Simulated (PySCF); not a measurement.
**C₅H₈GeO₂: density, localisation and related maps**

```xyz
16

C     2.2456   -0.3569   -0.1062
O     1.0890    0.2922    0.3661
C     0.1516    0.6112   -0.6566
C    -0.8891    1.4898   -0.0301
C    -1.7106    0.9100    0.8421
Ge   -1.4392   -1.0189    0.8374
C    -0.5593   -0.7171   -0.9346
O    -0.5750   -1.3093   -1.9726
H     2.0078   -1.2832   -0.6402
H     2.8444   -0.5886    0.7724
H     2.8151    0.3003   -0.7732
H     0.6449    1.0537   -1.5298
H    -0.9021    2.5410   -0.2794
H    -2.4716    1.4720    1.3600
H    -0.5491   -1.5592    1.9118
H    -2.7100   -1.8279    0.8216
```

Geometry: GFN2-xTB.

Computed with PBE0/def2-SVPD, SCF density, gas phase in PySCF 2.14.0.

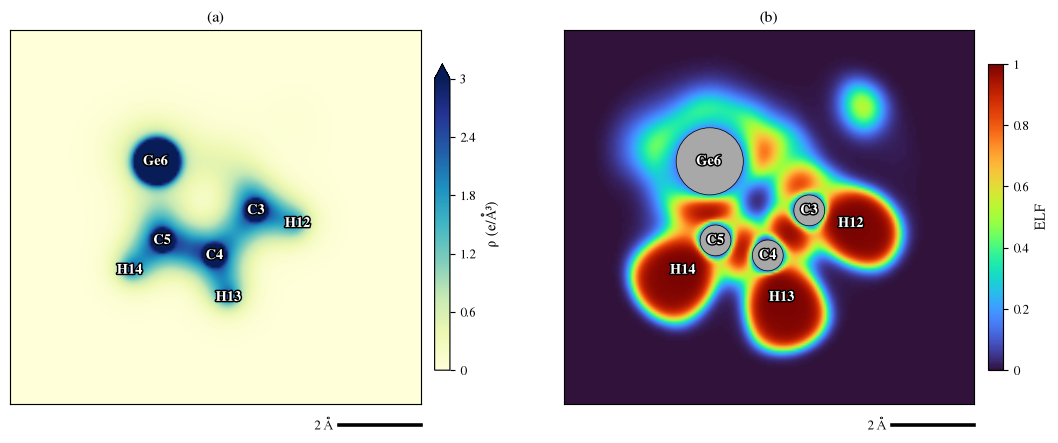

Figure 1. (a) electron density; (b) electron localisation function on the plane of atoms C5, C4 and H13. Grey discs cover the atomic cores in the ELF map.

**Read the bonding off the picture.**

The section cuts through C, Ge and H sites. C–C (1.33 Å): the density is about 2.3 e/Å³ at the midpoint; the ELF peaks at about 0.90 between the atoms (a multiple bond). C–Ge (1.95 Å): ρ at the midpoint is about 0.88 e/Å³; the ELF peaks at about 0.95 in the valence shell of C, 0.7 Å from its nucleus, and is about 0.70 at the midpoint. C–H (1.08 Å): ρ at the midpoint is about 2 e/Å³; the ELF climbs to about 1 towards the hydrogen, as it does in any bond to H (a covalent bond by its length). C–C (1.50 Å): ρ is about 1.8 e/Å³ halfway; the ELF peaks at about 0.95 between the atoms: a covalent bond.

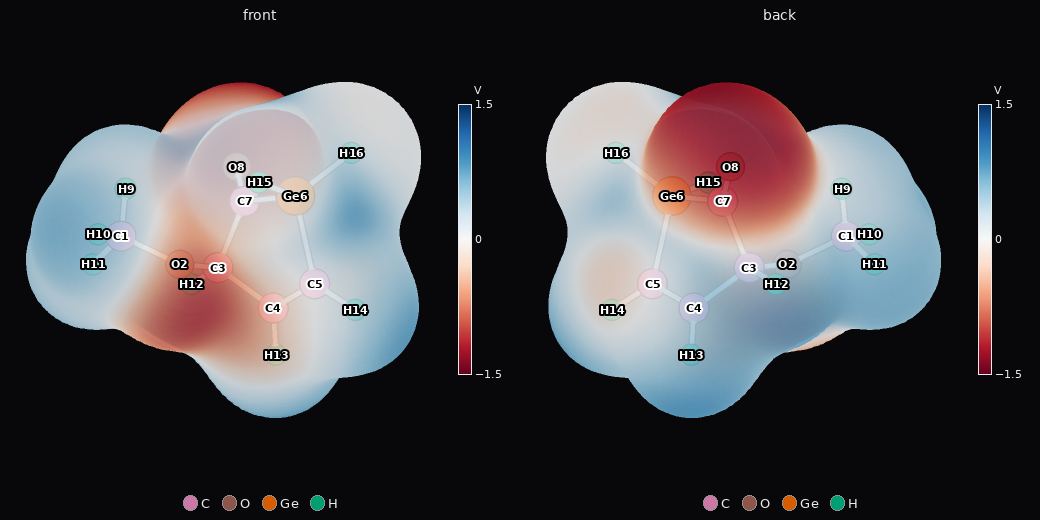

Figure 2. The molecular electrostatic potential painted on the density surface at 0.001 e/bohr³, seen from the front and from behind; red is negative and blue positive.

**Describe the electrostatic potential map.**

The most negative region (about −1.3 V) lies over O8, the most positive (about +0.8 V) over H13. O8 is a likely acceptor of a hydrogen bond.

**What dipole moment does the calculation give?**

Its dipole moment is 1.95 D.

Cost: the TDDFT PBE0/def2-SVPD run behind this (16 atoms in its input) took 2.1 min of wall time on one thread of Arm Neoverse N1, with a peak memory of 0.98 GiB. The host was shared, so the time is rough.
